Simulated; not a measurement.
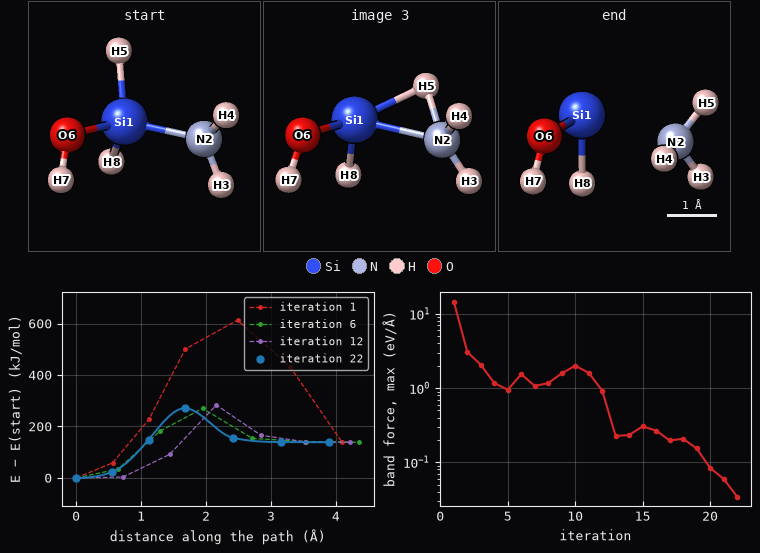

NEB run on SiNH5O. Images are numbered from 0 (start) to 6 (end). The plot follows the band through its iterations. Style: ball-and-stick. Shown from a free direction.

Method: RKS revPBE-D4/def2-SVP. Run with 5 movable images; climbing image; force threshold 0.05 eV/Å; iteration limit 60; starting path through a guess of the saddle point.

**Judge this run.**

The result is final at these settings. The band converged in 22 iterations. The largest component of the band force went from 15 to 0.034 eV/Å. The climbing image converged on the top of the path. Its vibrational analysis gives one imaginary mode (1355i cm⁻¹), as a transition state must have. The first iteration put the highest image at 613.3 kJ/mol. Forward barrier 270.6 kJ/mol, backward barrier 131.9 kJ/mol, with image 3 at the top; the reaction energy is +138.7 kJ/mol.

The run took 110 s on 1 thread of Intel(R) Xeon(R) Platinum 8488C (Sapphire Rapids), on a shared host, peak memory 0.14 GiB.
